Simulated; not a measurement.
**Molecular dynamics, with input and output: CH$_{8}$AlClSi$_{2}$ (part 3 of 3)**

The same run, continued: CH$_{8}$AlClSi$_{2}$; RKS PBE0-D4/STO-3G. It belongs to a series of runs on one base structure; here: dynamics from the start.

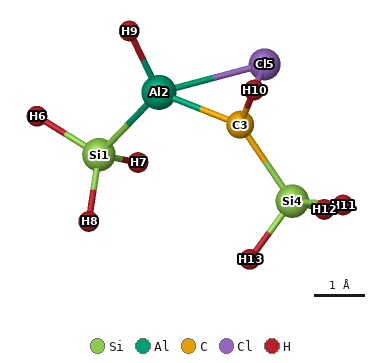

Fig. 1: The geometry at step 86 of the log (ball-and-stick view, seen at a tilt; atoms are numbered from 1 in the order of the input).

```
Total energy: -35617.21416489 eV, -1308.9084783450 hartree
Atom 0 at    -2.313912     0.868787     0.217981 Å, force     2.253362     0.615958     0.777587 eV/Å
Atom 1 at    -0.062705     1.204250     0.823582 Å, force    -1.555505    -1.184330    -1.306634 eV/Å
Atom 2 at     1.343189    -0.039525     0.329869 Å, force    -0.214463     1.263570    -0.740061 eV/Å
Atom 3 at     1.362860    -1.710128    -0.559061 Å, force    -0.429307     0.587237    -1.465392 eV/Å
Atom 4 at     1.489834     1.408559    -1.040668 Å, force    -0.267798    -0.427442     0.672497 eV/Å
Atom 5 at    -3.147348     1.238583     1.329801 Å, force    -0.343960     0.343370    -0.155001 eV/Å
Atom 6 at    -2.621207     1.547136    -1.006345 Å, force    -0.494283     0.149785    -0.127433 eV/Å
Atom 7 at    -2.544573    -0.505864     0.061129 Å, force    -0.382178    -1.132557    -0.406045 eV/Å
Atom 8 at     0.222934     2.261499     1.775712 Å, force     0.643728     0.748913     0.742599 eV/Å
Atom 9 at     2.225333     0.210844     0.939056 Å, force     0.442075    -0.523521    -0.207310 eV/Å
Atom 10 at     2.148987    -2.526401     0.243823 Å, force     0.852420    -1.057267     0.958299 eV/Å
Atom 11 at     1.904841    -1.828012    -1.954547 Å, force    -0.430918     0.603870     1.266944 eV/Å
Atom 12 at     0.017903    -2.227494    -0.576896 Å, force    -0.073173     0.012415    -0.010051 eV/Å
Dipole moment:     0.159781    -0.272190     0.223740 e Å
```

**Trajectory as extended XYZ (Å, eV, eV/Å), 8 of the 151 frames kept, from step=0 to step=150**
```
13
Properties=species:S:1:pos:R:3:forces:R:3 step=0 time_fs=0.0 energy=-35617.73051 temperature=1000.0
Si   -2.1743    0.8137    0.1146   -0.0164  -0.0087  -0.0026
Al   -0.0516    1.1570    0.8839    0.0145   0.0047   0.0061
C     1.3657   -0.0086    0.3231    0.0057   0.0080   0.0018
Si    1.2443   -1.6503   -0.5726   -0.0064   0.0053  -0.0085
Cl    1.4579    1.4287   -0.9754    0.0041  -0.0112   0.0060
H    -2.7956    2.0205   -0.3821    0.0039  -0.0026   0.0032
H    -2.2603   -0.1527   -0.9564    0.0006   0.0031   0.0031
H    -3.0466    0.3236    1.1587   -0.0037  -0.0013  -0.0048
H     0.3351    2.1830    1.9027   -0.0020   0.0015  -0.0030
H     2.3245    0.0949    0.8559    0.0007   0.0030  -0.0030
H     2.4070   -1.8905   -1.3937   -0.0005  -0.0032   0.0015
H     0.0553   -1.6811   -1.3876    0.0014  -0.0004  -0.0001
H     1.1589   -2.6729    0.4439   -0.0020   0.0018   0.0004
13
Properties=species:S:1:pos:R:3:forces:R:3 step=21 time_fs=10.5 energy=-35616.95840 temperature=460.9
Si   -2.2334    0.8243    0.1175    3.8654  -0.3463   0.6365
Al   -0.0283    1.1979    0.8786   -1.7791  -0.6878  -1.1635
C     1.3489    0.0209    0.3388    1.2411  -2.2691   0.0324
Si    1.2846   -1.6843   -0.5761    1.7827   0.6762  -0.2070
Cl    1.4462    1.4107   -0.9642    0.1681   0.2475  -0.6382
H    -2.8202    2.0353   -0.1819   -1.4443   1.4630  -0.0402
H    -2.2796    0.0260   -1.0361   -0.0482  -0.5547  -0.9714
H    -2.7342    0.0151    1.1357   -1.4009  -0.4030   1.0345
H     0.4949    2.2211    1.7534    0.2075   0.9742   0.9693
H     2.3453    0.0885    0.8177   -0.2909   0.2906   0.2012
H     2.5764   -2.0594   -1.2764   -1.3045   0.4992   0.9759
H     0.3265   -1.4447   -1.5435   -1.1635   0.1053  -1.4799
H     0.7800   -2.8166    0.1453    0.1665   0.0047   0.6503
13
Properties=species:S:1:pos:R:3:forces:R:3 step=43 time_fs=21.5 energy=-35616.91592 temperature=431.3
Si   -2.2272    0.8353    0.1396    1.2254  -0.4252   1.2375
Al   -0.0454    1.2417    0.8578    0.0362  -1.8268  -1.2238
C     1.3932   -0.0868    0.3602   -1.4431   2.5131   0.7651
Si    1.3005   -1.6853   -0.6012    3.8729  -0.8465   1.6765
Cl    1.4387    1.3970   -0.9683    0.1087  -0.2573   0.1475
H    -3.1814    1.8300    0.2359   -0.6883   2.1226  -0.4636
H    -2.3292    0.2745   -1.1461   -0.0554  -0.4224  -0.9971
H    -2.9975    0.0094    1.0035    0.3195  -1.1970   0.4450
H     0.4232    2.2957    1.7589    0.1570   0.5067   0.5678
H     2.2811    0.2026    0.9692   -0.0066  -0.8394  -0.5354
H     2.7476   -2.1479   -0.8893   -2.1157   0.4613   0.3877
H     0.6956   -1.4137   -1.7978   -1.2910   0.2364  -1.8899
H     0.6294   -2.6694    0.2141   -0.1197  -0.0254  -0.1173
13
Properties=species:S:1:pos:R:3:forces:R:3 step=64 time_fs=32.0 energy=-35617.16100 temperature=601.3
Si   -2.2260    0.8475    0.1822   -0.1316  -0.8130  -0.3178
Al   -0.0559    1.2421    0.8142   -0.0509   0.1546   0.8801
C     1.3284   -0.0517    0.4098    0.7867  -0.9257  -1.2123
Si    1.3359   -1.6748   -0.6204    0.8334  -0.9350   2.4530
Cl    1.4360    1.3793   -0.9702    0.3610   0.1751   0.2290
H    -3.1077    1.9926    0.3402    0.0258  -0.3291   0.3552
H    -2.3436    0.5668   -1.2317    0.1322  -0.0246  -0.0415
H    -2.7852   -0.3889    0.7971    0.1988   1.0826  -0.1649
H     0.2569    2.3248    1.8504    0.0895  -0.5266  -0.5730
H     2.3515   -0.1437    0.8644   -0.6277   1.1773   0.1789
H     2.7032   -2.3254   -0.5035   -1.4740   0.8774  -0.3777
H     0.8845   -1.5797   -1.9493   -0.2763   0.1844  -0.9474
H     0.4344   -2.5034    0.1711    0.1332  -0.0974  -0.4616
13
Properties=species:S:1:pos:R:3:forces:R:3 step=86 time_fs=43.0 energy=-35617.11983 temperature=572.8
Si   -2.2171    0.8526    0.2044   -0.4988   0.1975  -0.0839
Al   -0.0753    1.2261    0.7824   -0.0286   0.8735   1.5396
C     1.2830   -0.0453    0.3617    1.1108   0.7048   0.1284
Si    1.3491   -1.6687   -0.5980   -0.0434  -1.0807   0.2074
Cl    1.4428    1.3659   -0.9672    0.0669   0.5896  -0.6419
H    -3.0395    2.0140    0.7188    0.3892  -1.5683  -0.4968
H    -2.2845    0.8670   -1.2661   -0.3833  -0.1545   0.6720
H    -2.6028   -0.5145    0.7089   -0.1570   1.4587  -0.4875
H     0.3224    2.2995    1.8402   -0.1261  -0.8675  -0.9166
H     2.1945    0.2559    0.9507   -0.4346  -1.1470  -0.4124
H     2.6251   -2.3454   -0.3433   -0.5031   0.2587  -0.0795
H     1.1356   -1.6032   -2.0385    0.2266   0.5147   0.3743
H     0.2502   -2.5230   -0.1590    0.3813   0.2205   0.1968
13
Properties=species:S:1:pos:R:3:forces:R:3 step=107 time_fs=53.5 energy=-35616.87054 temperature=398.4
Si   -2.1966    0.8679    0.2114   -4.5256  -0.6238   0.2461
Al   -0.1004    1.2116    0.7805    1.8312   0.1520   0.8474
C     1.2822   -0.0259    0.2903    0.0871  -0.4330   1.8480
Si    1.3505   -1.6804   -0.5644   -1.0193   1.3014  -2.3665
Cl    1.4542    1.3697   -0.9795    0.4314   0.6071  -0.5627
H    -3.2403    1.5878    1.0570    1.4686   0.0369  -1.1794
H    -2.5647    1.0470   -1.2240    0.3498   0.0450   1.0692
H    -2.8182   -0.4448    0.5718    1.2399   0.4794  -0.5730
H     0.5314    2.2278    1.7061   -0.5732  -0.1046  -0.1117
H     2.1427    0.0677    1.0056   -0.3444   0.2401  -0.8816
H     2.5103   -2.3440   -0.1946    1.3376  -0.9081   0.5519
H     1.5126   -1.2344   -1.9981   -0.4440  -1.0902   1.2596
H     0.1987   -2.5332   -0.3071    0.1610   0.2979  -0.1475
13
Properties=species:S:1:pos:R:3:forces:R:3 step=129 time_fs=64.5 energy=-35617.06097 temperature=532.7
Si   -2.2624    0.8647    0.2193   -0.2500   1.0889  -0.3096
Al   -0.0754    1.1966    0.8015   -0.6686   0.2189  -0.4252
C     1.2689   -0.0382    0.3135    1.5307   0.0853  -0.1921
Si    1.3624   -1.6883   -0.5502   -2.1309   1.2465  -3.6036
Cl    1.4758    1.3899   -1.0093   -0.3186  -0.0575  -0.0978
H    -3.1153    1.6839    1.1427    0.4316  -1.3620  -0.4597
H    -2.7393    1.3570   -1.0887    0.5570  -0.3736   0.5332
H    -2.4117   -0.5865    0.1880   -0.7309   0.3790   0.3477
H     0.3782    2.2750    1.6845    0.2274   0.4732   0.5769
H     2.2693    0.0763    0.7797   -0.4713   0.1099   0.4487
H     2.3395   -2.4243    0.0372    1.9615  -1.4816   1.1506
H     1.6731   -1.4364   -2.0279   -0.2606  -0.4641   1.8985
H     0.1115   -2.4213   -0.5044    0.1228   0.1372   0.1323
13
Properties=species:S:1:pos:R:3:forces:R:3 step=150 time_fs=75.0 energy=-35617.21414 temperature=638.9
Si   -2.3139    0.8688    0.2180    2.2534   0.6160   0.7776
Al   -0.0627    1.2042    0.8236   -1.5555  -1.1843  -1.3066
C     1.3432   -0.0395    0.3299   -0.2145   1.2636  -0.7401
Si    1.3629   -1.7101   -0.5591   -0.4293   0.5872  -1.4654
Cl    1.4898    1.4086   -1.0407   -0.2678  -0.4274   0.6725
H    -3.1473    1.2386    1.3298   -0.3440   0.3434  -0.1550
H    -2.6212    1.5471   -1.0063   -0.4943   0.1498  -0.1274
H    -2.5446   -0.5059    0.0611   -0.3822  -1.1326  -0.4060
H     0.2229    2.2615    1.7757    0.6437   0.7489   0.7426
H     2.2253    0.2108    0.9391    0.4421  -0.5235  -0.2073
H     2.1490   -2.5264    0.2438    0.8524  -1.0573   0.9583
H     1.9048   -1.8280   -1.9545   -0.4309   0.6039   1.2669
H     0.0179   -2.2275   -0.5769   -0.0732   0.0124  -0.0101
```

This output came from the following input.

**Input**
```yaml
crystal:
  periodic: [false, false, false]
  atoms:
    - { symbol: Si, position_ang: [-2.174305, 0.813707, 0.114554] }
    - { symbol: Al, position_ang: [-0.051569, 1.156993, 0.883853] }
    - { symbol: C, position_ang: [1.365702, -0.00856, 0.323075] }
    - { symbol: Si, position_ang: [1.244277, -1.650302, -0.572574] }
    - { symbol: Cl, position_ang: [1.457887, 1.428725, -0.975373] }
    - { symbol: H, position_ang: [-2.795565, 2.0205, -0.382143] }
    - { symbol: H, position_ang: [-2.260342, -0.152694, -0.956378] }
    - { symbol: H, position_ang: [-3.046617, 0.323587, 1.158665] }
    - { symbol: H, position_ang: [0.335079, 2.183046, 1.902654] }
    - { symbol: H, position_ang: [2.324524, 0.094862, 0.855892] }
    - { symbol: H, position_ang: [2.407022, -1.890479, -1.393724] }
    - { symbol: H, position_ang: [0.055317, -1.681114, -1.387629] }
    - { symbol: H, position_ang: [1.15889, -2.672873, 0.443927] }
basis:
  gaussian: { orbitals: STO-3G }
hamiltonian:
  xc: pbe0
  dispersion: d4
md:
  timestep: 0.5
  n_steps: 150
  ensemble: nve
  temperature: 1000.0
  initial_velocities: maxwell_boltzmann
  seed: 842875
```

Launched with:
```bash
dft run input.yaml --threads 1 --pin off --max-ram 2048MiB --backend cpu --events-out ev --progress --plain --runs-dir out
```

**Results in brief**

| quantity | value |
| --- | --- |
| outcome | finished |
| mean temperature over the second half | 533 K |
| trajectory | 150 steps, 75 fs |
| ensemble | nve |
| temperature in the input | 1000.0 K |
| time step | 0.5 fs |
| potential energy (last step) | −35617.2142 eV |
| mean-field energy (last step) | −35616.9017 eV |
| largest force (length of the vector) (last step) | 2.462 eV/Å |
| hardware | 1 thread of Arm Neoverse N1, 54 GiB of memory available, shared host |
| wall time | 15 min |
| peak memory | 0.14 GiB |

So short a trajectory is not equilibrated.
